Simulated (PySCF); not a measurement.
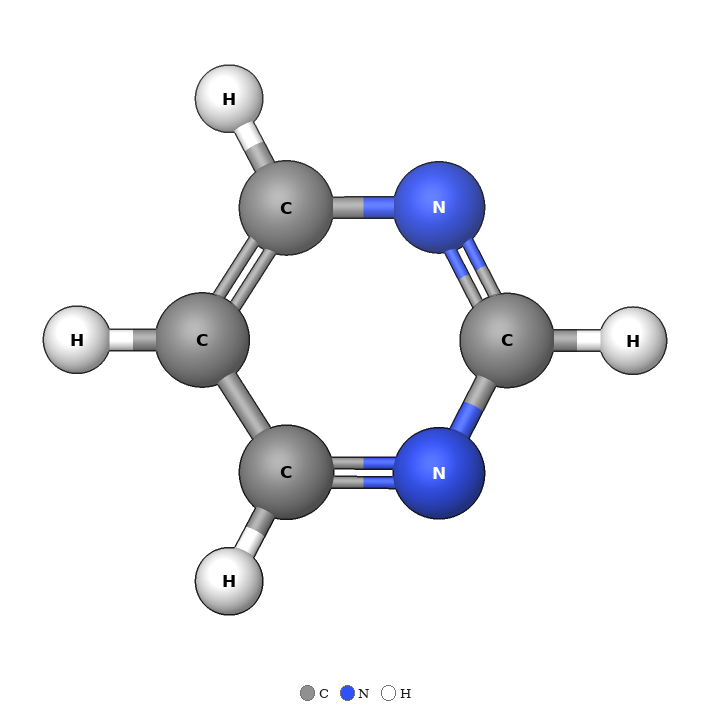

A ball-and-stick model of a molecule. Multiple sticks mark multiple bonds (one Kekulé form).

The geometry was computed by an optimisation with PBE0-D3(BJ)/def2-SVP. No frequency run is at hand to confirm it as a minimum.

Identify the structure.

Formula C₄H₄N₂. As SMILES it reads `c1cncnc1`. Independent rings (smallest set): 1 of 6 members, 1 of them aromatic. The point group is C2v. All atoms lie on one plane. Coordination: 4 C trigonal planar; 2 N bent.

Cost: the PBE0-D3(BJ)/def2-SVP geometry optimisation behind this (10 atoms in its input) took 42 s (wall time) on one thread (processor not recorded).
